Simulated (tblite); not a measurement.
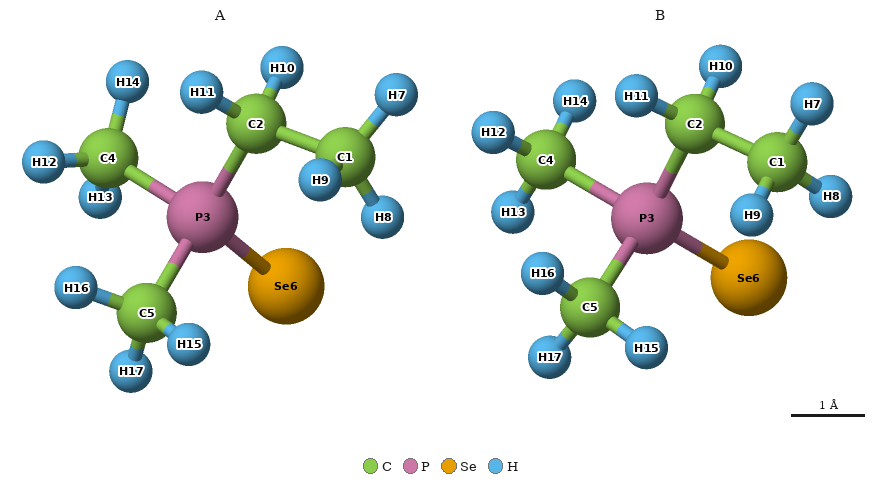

Two geometries of C$_{4}$H$_{11}$PSe, drawn at one scale. One is the start of a relaxation, the other its converged end. The picture is a ball-and-stick view, seen from a free direction.

Method: GFN2-xTB geometry optimisation, gas phase in tblite 0.8.0. 

Which geometry has the lower energy?

Answer. Structure B is the relaxed one. The largest move after the best rigid fit is that of H16, 0.60 Å. By element the largest moves are H 0.60 Å, Se 0.35 Å, P 0.17 Å, C 0.14 Å. Near-neighbour distances that change, for instance: P3–C5 1.776 → 1.833 Å, P3–Se6 2.049 → 2.095 Å, C1–H7 1.129 → 1.088 Å, C2–P3 1.809 → 1.846 Å. Among the angles between lasting bonds that change: C2–P3–C5 115.9° → 105.8°, C4–P3–Se6 104.5° → 113.6°, P3–C4–H12 104.1° → 111.5°. Groups turn about P3–C4 by about 30°, P3–C5 by about 25°, C1–C2 by about 25°. The energy falls by 0.628 eV in 88 geometry steps.
